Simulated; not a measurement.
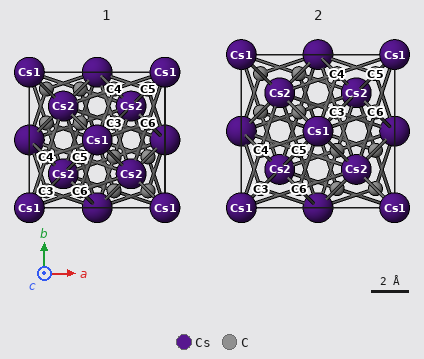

Two geometries of solid CsC2 (a generated structure, set up in Fd-3m) (coarse preliminary run), drawn at one scale. One is the start of a relaxation, the other its converged end. Style: ball-and-stick. Shown: the conventional cell (4 times the calculation's cell), along the c axis. Lengths and directions refer to the drawn axes.

These are results of DFT PBE, scalar-relativistic, plane waves, PAW, not measurements. Set-up: plane-wave cutoff 420 eV; k-point mesh 4 × 4 × 4; occupations gaussian; smearing width 0.1 eV; collinear spin; cell and atoms relaxed; force threshold 0.04 eV/Å; at most 70 steps.

Question: Which of the two is the end point?

Answer: Structure 1 is the relaxed one. No atom moves by more than 0.005 Å relative to the cell. The drawn cell changes as follows: a = b = c 8.504 → 7.526 Å (−11.5 %); the volume changes by −30.7 %. Some distances before and after: Cs1–Cs2 3.682 → 3.259 Å, Cs1–C3 3.526 → 3.120 Å. The space group stays Fd-3m (No. 227). After 4 accepted moves (5 points after the start) the energy has fallen by 225 meV per atom. All forces vanish by symmetry, so only the cell relaxes. The pressure goes from −5.17 to −0.22 GPa. At 1 point the geometry stayed and the basis and grid were re-selected for the new cell (energy shift of 1.8 meV per atom at most each time). The program noted that the starting moments weren't kept. The run may lie on a higher electronic state than the lowest, so the end point isn't shown to be the ground-state structure. Cost: 3 min on 1 thread of Arm Neoverse N1, with other jobs on the host, peak memory 0.51 GiB.
